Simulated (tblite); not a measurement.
# Geometry relaxation of C3H4Cl6Si

System: C3H4Cl6Si.
Method: GFN2-xTB geometry optimisation, gas phase (tblite 0.8.0).

It belongs to a series of runs on one base structure; here: H on C replaced by CHCl2.

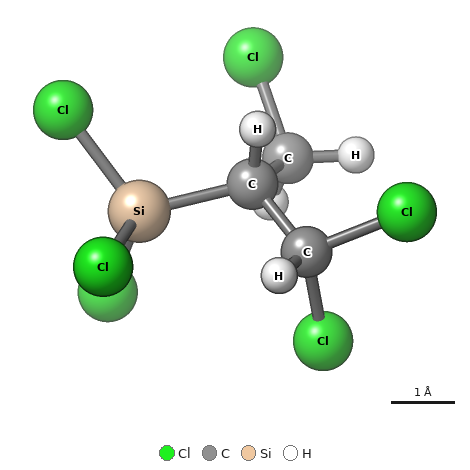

Fig. 1: The structure as given in the input (ball-and-stick view, seen at a tilt). Bond lengths as drawn: Cl–Si 2.04 Å, C–C 1.53 to 1.55 Å, C–Cl 1.79 to 1.80 Å, C–H 1.09 to 1.11 Å and C–Si 1.87 Å.

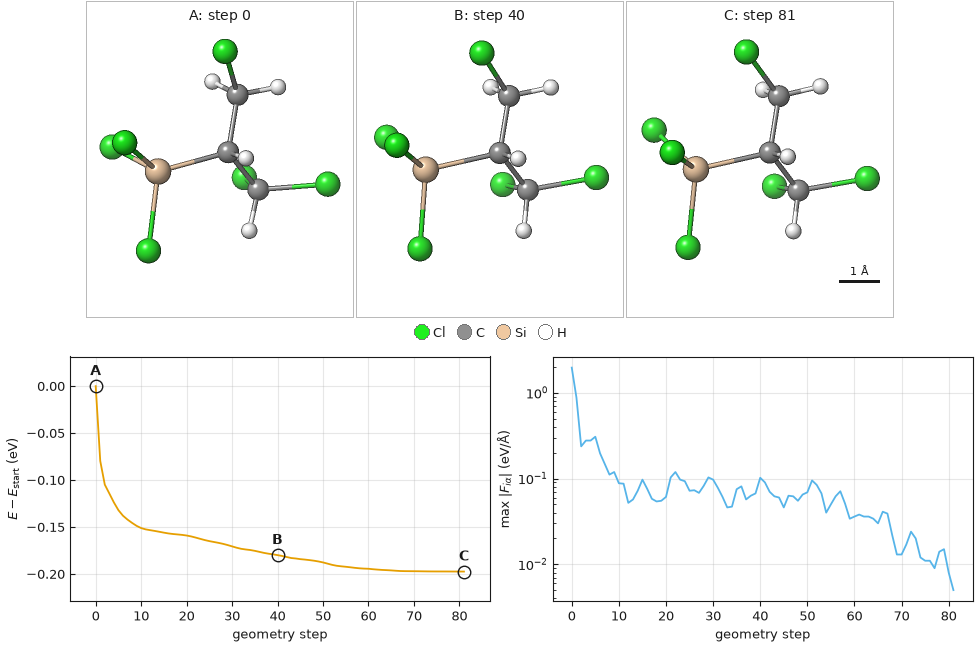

Fig. 2: Frames of the relaxation (ball-and-stick view, seen at a tilt) above the curves, on which the letters mark them (steps are counted from 0).

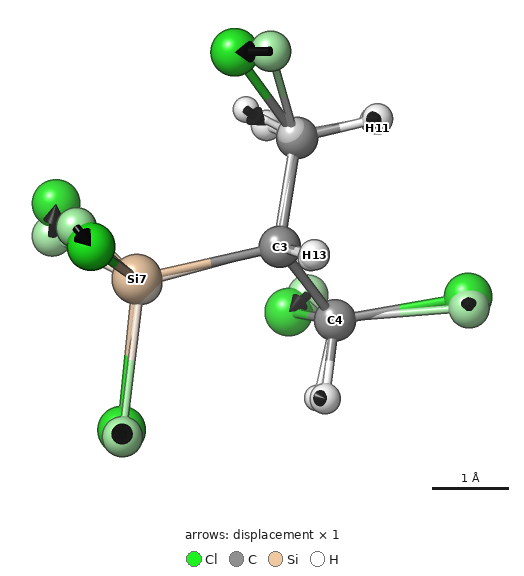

Fig. 3: Start (faint) and end (solid) with the displacements as black arrows, at true length (ball-and-stick view, seen at a tilt). The two geometries are laid on each other by the best rigid fit. After 81 geometry steps the energy has fallen by 0.197 eV. Largest force component: 2 eV/Å at the start, 0.005 eV/Å at the end. Cl1 moves most after the best rigid fit: 0.57 Å. Largest moves by element: Cl 0.57 Å, H 0.40 Å, Si 0.08 Å, C 0.08 Å. Distances before and after: C3–Si7 1.869 → 1.943 Å, Si7–Cl10 2.044 → 2.006 Å, C3–C4 1.547 → 1.520 Å, C4–Cl5 1.804 → 1.778 Å. Among the angles that change: Cl8–Si7–Cl10 106.6° → 111.7°, C3–Si7–Cl9 112.4° → 107.5°, C3–Si7–Cl8 113.3° → 108.8°. (Atoms are counted from 1 in the order of the input.)

These pictures come from the run below.

### Input file
```
{"job": {"kind": "relax", "xc": "GFN2-xTB", "basis": "xTB"}, "charge": 0, "multiplicity": 1}
Cl     0.515900     2.330800     1.595500
C     -0.286400     0.763200     1.295700
C     -0.181000     0.322300    -0.167300
C     -1.288000    -0.694100    -0.534400
Cl    -1.328400    -2.111800     0.579700
Cl    -2.913200     0.068400    -0.506700
Si     1.513800    -0.249000    -0.710500
Cl     2.856200     1.280100    -0.907400
Cl     1.478500    -1.162700    -2.537400
Cl     2.346700    -1.596100     0.581600
H     -1.320400     0.896000     1.624000
H      0.175400     0.035400     1.990800
H     -0.393300     1.211700    -0.783300
H     -1.176500    -1.094800    -1.542500
```

The first line tells a small driver script what to run in tblite; the rest is the geometry in Å.

Run as:
```bash
OMP_NUM_THREADS=1 python <driver script> task.json out
```

### Log
```
step      E/eV     max force
  0   -1023.46347    2.076
  1   -1023.54307    0.921
  2   -1023.56829    0.245
  3   -1023.57773    0.286
  4   -1023.58723    0.290
  5   -1023.59550    0.326
  6   -1023.60138    0.220
  7   -1023.60551    0.152
  8   -1023.60901    0.155
  9   -1023.61218    0.165
 10   -1023.61455    0.118
 11   -1023.61592    0.097
 12   -1023.61678    0.065
 13   -1023.61759    0.064
 14   -1023.61848    0.083
 15   -1023.61941    0.106
 16   -1023.62024    0.079
 17   -1023.62085    0.069
 18   -1023.62130    0.058
 19   -1023.62178    0.057
 20   -1023.62245    0.076
 21   -1023.62342    0.122
 22   -1023.62466    0.136
 23   -1023.62601    0.117
 24   -1023.62731    0.118
 25   -1023.62842    0.089
 26   -1023.62934    0.082
 27   -1023.63026    0.075
 28   -1023.63131    0.085
 29   -1023.63258    0.109
 30   -1023.63402    0.103
 31   -1023.63544    0.081
 32   -1023.63661    0.067
 33   -1023.63731    0.054
 34   -1023.63789    0.065
 35   -1023.63877    0.088
 36   -1023.63985    0.089
 37   -1023.64094    0.070
 38   -1023.64180    0.063
 39   -1023.64251    0.069
 40   -1023.64332    0.124
 41   -1023.64421    0.108
 42   -1023.64532    0.084
 43   -1023.64642    0.064
 44   -1023.64690    0.063
 45   -1023.64760    0.057
 46   -1023.64806    0.068
 47   -1023.64862    0.062
 48   -1023.64926    0.063
 49   -1023.65008    0.076
 50   -1023.65110    0.082
 51   -1023.65238    0.103
 52   -1023.65369    0.104
 53   -1023.65465    0.072
 54   -1023.65524    0.048
 55   -1023.65572    0.068
 56   -1023.65626    0.070
 57   -1023.65686    0.082
 58   -1023.65735    0.060
 59   -1023.65767    0.043
 60   -1023.65784    0.043
 61   -1023.65834    0.047
 62   -1023.65874    0.045
 63   -1023.65908    0.036
 64   -1023.65931    0.035
 65   -1023.65959    0.040
 66   -1023.65995    0.055
 67   -1023.66025    0.046
 68   -1023.66037    0.024
 69   -1023.66041    0.014
 70   -1023.66045    0.017
 71   -1023.66050    0.021
 72   -1023.66058    0.027
 73   -1023.66065    0.022
 74   -1023.66069    0.013
 75   -1023.66071    0.011
 76   -1023.66072    0.011
 77   -1023.66073    0.010
 78   -1023.66076    0.016
 79   -1023.66079    0.016
 80   -1023.66081    0.010
 81   -1023.66082    0.007
```

### Trajectory as extended XYZ (Å, eV, eV/Å), 8 of the 82 frames kept, from step=0 to step=81
```
14
Properties=species:S:1:pos:R:3:forces:R:3 step=0 energy=-1023.46347
Cl    0.5159    2.3308    1.5955    0.0380  -0.1450  -0.1890
C    -0.2864    0.7632    1.2957    0.0700  -0.4280   0.6500
C    -0.1810    0.3223   -0.1673   -1.3600   0.2930  -0.0270
C    -1.2880   -0.6941   -0.5344   -0.0650   0.0740   0.3670
Cl   -1.3284   -2.1118    0.5797    0.1740   0.4170  -0.2360
Cl   -2.9132    0.0684   -0.5067    0.2680  -0.0060   0.0800
Si    1.5138   -0.2490   -0.7105    1.9620  -0.6240  -0.2640
Cl    2.8562    1.2801   -0.9074   -0.4120  -0.1890   0.0970
Cl    1.4785   -1.1627   -2.5374   -0.2260   0.1390   0.2240
Cl    2.3467   -1.5961    0.5816   -0.2950   0.2670  -0.1330
H    -1.3204    0.8960    1.6240   -0.0370  -0.0070  -0.3050
H     0.1754    0.0354    1.9908   -0.0820   0.2450  -0.4200
H    -0.3933    1.2117   -0.7833   -0.1610  -0.0770   0.1230
H    -1.1765   -1.0948   -1.5425    0.1280   0.0420   0.0340
14
Properties=species:S:1:pos:R:3:forces:R:3 step=12 energy=-1023.61678
Cl    0.5421    2.2865    1.5465    0.0180  -0.0280   0.0450
C    -0.2885    0.7342    1.2863   -0.0260  -0.0100  -0.0220
C    -0.1886    0.3267   -0.1842    0.0460   0.0090  -0.0190
C    -1.2737   -0.6844   -0.5293    0.0410   0.0460  -0.0100
Cl   -1.2550   -2.0667    0.5856    0.0290  -0.0200  -0.0390
Cl   -2.8816    0.0884   -0.4684   -0.0500  -0.0230   0.0200
Si    1.5839   -0.2739   -0.6981   -0.0280   0.0090  -0.0270
Cl    2.8020    1.3093   -0.8785    0.0220   0.0280   0.0090
Cl    1.3981   -1.1534   -2.5112   -0.0130  -0.0240  -0.0040
Cl    2.3005   -1.5938    0.6329   -0.0140   0.0070   0.0360
H    -1.3333    0.8770    1.5627   -0.0170   0.0520   0.0360
H     0.1683    0.0019    1.9515   -0.0010   0.0120  -0.0250
H    -0.4200    1.2208   -0.7760    0.0280  -0.0210  -0.0190
H    -1.1549   -1.0729   -1.5421   -0.0370  -0.0360   0.0170
14
Properties=species:S:1:pos:R:3:forces:R:3 step=23 energy=-1023.62601
Cl    0.5999    2.2537    1.5947   -0.0150  -0.0970  -0.0640
C    -0.2926    0.7444    1.2699   -0.0130  -0.0070   0.0190
C    -0.1929    0.3425   -0.2045   -0.0210   0.0260   0.0620
C    -1.2752   -0.6811   -0.5348    0.0890   0.0380   0.0040
Cl   -1.1850   -2.0887    0.5522   -0.0160   0.0410  -0.0760
Cl   -2.9023    0.0456   -0.4131    0.0330  -0.0220   0.0280
Si    1.5840   -0.2701   -0.6987   -0.0650   0.0260   0.0090
Cl    2.8082    1.3118   -0.8746   -0.0050  -0.0260  -0.0250
Cl    1.3878   -1.1822   -2.4954    0.0320  -0.0010   0.0290
Cl    2.2724   -1.5599    0.6796    0.0070   0.0200  -0.0220
H    -1.3321    0.9292    1.5467    0.0280   0.0090  -0.0170
H     0.1300   -0.0237    1.9184   -0.0390   0.0390   0.0030
H    -0.4225    1.2309   -0.8058    0.0050  -0.0320   0.0260
H    -1.1804   -1.0529   -1.5567   -0.0210  -0.0160   0.0240
14
Properties=species:S:1:pos:R:3:forces:R:3 step=35 energy=-1023.63877
Cl    0.7206    2.1562    1.6027    0.0050  -0.0010   0.0280
C    -0.3186    0.7536    1.2642    0.0030   0.0030   0.0430
C    -0.2095    0.3575   -0.2067    0.0110  -0.0190   0.0080
C    -1.2703   -0.6783   -0.5482   -0.0600  -0.0120   0.0080
Cl   -1.0873   -2.1446    0.4454   -0.0300   0.0400  -0.0520
Cl   -2.9161   -0.0197   -0.2995    0.0750  -0.0340  -0.0320
Si    1.5747   -0.2493   -0.6858    0.0110  -0.0090   0.0370
Cl    2.8228    1.3046   -0.9355   -0.0330   0.0120  -0.0200
Cl    1.4177   -1.2369   -2.4438   -0.0290  -0.0120  -0.0100
Cl    2.2629   -1.4883    0.7390    0.0280   0.0240   0.0100
H    -1.3393    1.0414    1.5181   -0.0010   0.0270  -0.0360
H     0.0023   -0.0534    1.9206    0.0240  -0.0270   0.0170
H    -0.4430    1.2484   -0.7996    0.0020  -0.0120  -0.0340
H    -1.2175   -0.9918   -1.5930   -0.0060   0.0190   0.0340
14
Properties=species:S:1:pos:R:3:forces:R:3 step=46 energy=-1023.64806
Cl    0.8342    2.0425    1.6582   -0.0070  -0.0020   0.0040
C    -0.3352    0.7599    1.2687   -0.0080  -0.0190   0.0040
C    -0.2110    0.3530   -0.1982   -0.0040   0.0130   0.0000
C    -1.2694   -0.6782   -0.5651   -0.0240   0.0630  -0.0040
Cl   -1.0400   -2.2030    0.3158    0.0150   0.0110   0.0330
Cl   -2.9152   -0.0657   -0.2303    0.0410  -0.0110  -0.0350
Si    1.5777   -0.2491   -0.6573   -0.0220  -0.0140  -0.0420
Cl    2.7677    1.3254   -1.0331    0.0070   0.0190  -0.0140
Cl    1.3909   -1.3038   -2.3776    0.0180  -0.0350   0.0320
Cl    2.3208   -1.3862    0.8185    0.0170   0.0040  -0.0040
H    -1.3283    1.1584    1.4762    0.0000  -0.0030   0.0180
H    -0.1235   -0.0744    1.9362   -0.0160  -0.0390  -0.0210
H    -0.4303    1.2392   -0.8046   -0.0030   0.0110   0.0150
H    -1.2392   -0.9185   -1.6296   -0.0130   0.0010   0.0150
14
Properties=species:S:1:pos:R:3:forces:R:3 step=58 energy=-1023.65735
Cl    0.8775    1.9436    1.7317    0.0150  -0.0050  -0.0030
C    -0.3477    0.7361    1.2808    0.0200   0.0020  -0.0110
C    -0.2117    0.3662   -0.1950    0.0010   0.0210  -0.0020
C    -1.2718   -0.6513   -0.5855    0.0160   0.0170   0.0090
Cl   -1.0328   -2.1759    0.2937   -0.0230  -0.0510   0.0220
Cl   -2.9171   -0.0444   -0.2595    0.0110   0.0050  -0.0150
Si    1.5747   -0.2432   -0.6582   -0.0030  -0.0180  -0.0220
Cl    2.6927    1.3534   -1.1479    0.0140   0.0210  -0.0240
Cl    1.3927   -1.4301   -2.2909    0.0060   0.0130   0.0020
Cl    2.4101   -1.2883    0.8350   -0.0200   0.0120   0.0400
H    -1.3215    1.1826    1.4798   -0.0160  -0.0180   0.0190
H    -0.1965   -0.1307    1.9234    0.0000  -0.0110  -0.0100
H    -0.4166    1.2696   -0.7797   -0.0090   0.0100  -0.0040
H    -1.2325   -0.8880   -1.6498   -0.0110   0.0020  -0.0020
14
Properties=species:S:1:pos:R:3:forces:R:3 step=69 energy=-1023.66041
Cl    0.8850    1.9213    1.7463    0.0070  -0.0040  -0.0090
C    -0.3399    0.7173    1.2863    0.0020   0.0020   0.0050
C    -0.2102    0.3677   -0.1945   -0.0010   0.0020   0.0000
C    -1.2724   -0.6459   -0.5885    0.0000  -0.0050  -0.0030
Cl   -1.0743   -2.1677    0.3111    0.0020   0.0060  -0.0070
Cl   -2.9129   -0.0102   -0.2970   -0.0050  -0.0020  -0.0080
Si    1.5772   -0.2314   -0.6650   -0.0020  -0.0070   0.0010
Cl    2.6768    1.3641   -1.2043   -0.0010  -0.0030   0.0130
Cl    1.4052   -1.4511   -2.2722    0.0000  -0.0050  -0.0030
Cl    2.4030   -1.2377    0.8611    0.0050   0.0110   0.0050
H    -1.3155    1.1539    1.5007    0.0020  -0.0080   0.0020
H    -0.1820   -0.1609    1.9118    0.0090   0.0070   0.0070
H    -0.4209    1.2763   -0.7689   -0.0060   0.0060   0.0000
H    -1.2197   -0.8962   -1.6491   -0.0130   0.0010  -0.0050
14
Properties=species:S:1:pos:R:3:forces:R:3 step=81 energy=-1023.66082
Cl    0.8880    1.9223    1.7365   -0.0040   0.0030   0.0020
C    -0.3360    0.7130    1.2872    0.0000   0.0000   0.0010
C    -0.2130    0.3667   -0.1949    0.0010   0.0000   0.0000
C    -1.2769   -0.6443   -0.5922    0.0020   0.0010  -0.0020
Cl   -1.0824   -2.1665    0.3067    0.0010   0.0030  -0.0040
Cl   -2.9179   -0.0065   -0.3057    0.0050   0.0020   0.0050
Si    1.5753   -0.2321   -0.6639    0.0020   0.0000  -0.0010
Cl    2.6744    1.3645   -1.2014   -0.0020  -0.0020  -0.0020
Cl    1.4072   -1.4586   -2.2657    0.0010  -0.0040  -0.0010
Cl    2.4072   -1.2245    0.8684   -0.0020   0.0000   0.0020
H    -1.3123    1.1442    1.5086    0.0010  -0.0050   0.0040
H    -0.1673   -0.1635    1.9120   -0.0010   0.0020   0.0030
H    -0.4230    1.2786   -0.7646   -0.0030  -0.0030  -0.0050
H    -1.2241   -0.8938   -1.6530    0.0000   0.0030  -0.0020
```

### Summary

| quantity | value |
| --- | --- |
| outcome | converged |
| total energy | −1023.6608 eV |
| hardware | 1 CPU thread, shared host |
| wall time | 2.4 s |
| peak memory | 0.18 GiB |

Hardware: one thread of Arm Neoverse N1. The machine was shared with other jobs.
